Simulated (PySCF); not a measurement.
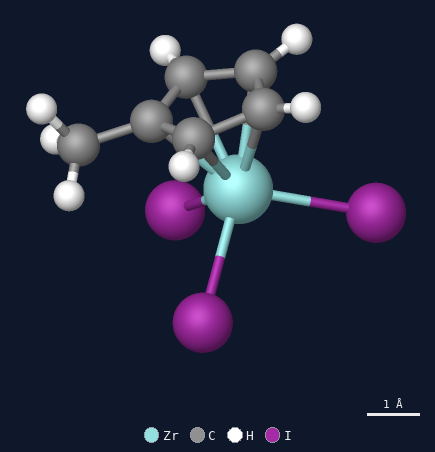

This is the input geometry for a relaxation of C$_{6}$H$_{7}$I$_{3}$Zr. A ball-and-stick model, seen at a tilt.

The start comes from GFN2-xTB. Its atoms were then displaced at random by about 0.03 Å.

Theory: PySCF 2.14.0, density-fitted response routines, PBE0-D3(BJ)/def2-SVP geometry optimisation, gas phase.

```xyz
17

Zr   -0.2757   -0.4767   -1.4067
C     0.3498    0.4612    0.6985
C     1.1776    1.6932    0.6897
C    -0.9543    0.4628    0.7284
C    -1.4898   -0.9152    0.6712
C    -0.3407   -1.7030    0.6541
C     0.8398   -0.8809    0.6689
H     2.2807    1.4924    0.3113
H     1.3513    2.0899    1.7933
H     0.7895    2.4989    0.1497
H    -1.7199    1.3128    0.9125
H    -2.4863   -1.2388    0.8378
H    -0.4042   -2.7694    0.7092
H     1.7932   -1.1940    0.7723
I     2.1458   -0.3867   -2.7070
I    -1.4346    1.9456   -2.5760
I    -1.6506   -2.3927   -2.8473
```

### Predict the outcome.

The energy falls by 136.7 kJ/mol in 11 geometry steps. I17 moves most after the best rigid fit: 0.25 Å. Largest moves by element: I 0.25 Å, H 0.19 Å, Zr 0.12 Å, C 0.11 Å. Near-neighbour distances that change, for instance: Zr1–I16 2.929 → 2.728 Å, C2–C4 1.304 → 1.422 Å, Zr1–C2 2.388 → 2.494 Å, Zr1–C7 2.391 → 2.482 Å. Among the angles between lasting bonds that change: Zr1–C5–H12 130.9° → 117.7°, C5–C4–H11 116.8° → 125.8°, Zr1–C4–H11 127.4° → 119.3°. Cost: 32 min on 1 thread of Intel(R) Xeon(R) Processor @ 2.50GHz, on a shared host.

History of the run:

```
step  E − E(0), kJ/mol
   0              0.00
   1           -107.55
   2           -118.87
   3           -131.66
   4           -134.84
   5           -135.97
   6           -136.51
   7           -136.64
   8           -136.69
   9           -136.67
  10           -136.66
  11           -136.66
```

The structure at the end:

```xyz
17

Zr   -0.3530   -0.4272   -1.4833
C     0.3786    0.5011    0.7126
C     1.2458    1.7151    0.7791
C    -1.0431    0.4761    0.7243
C    -1.4720   -0.8723    0.6738
C    -0.3186   -1.6955    0.6375
C     0.8175   -0.8510    0.6636
H     2.2338    1.5227    0.3388
H     1.3934    2.0167    1.8289
H     0.7905    2.5629    0.2476
H    -1.6916    1.3498    0.7635
H    -2.5053   -1.2169    0.6463
H    -0.3120   -2.7831    0.5807
H     1.8567   -1.1754    0.6427
I     2.1417   -0.4964   -2.5926
I    -1.4664    1.8580   -2.4741
I    -1.7245   -2.4851   -2.6291
```

The end point in the same view:

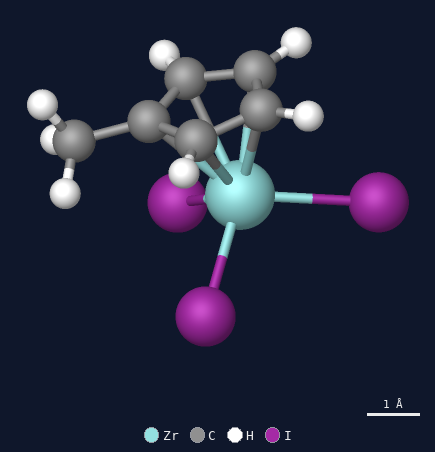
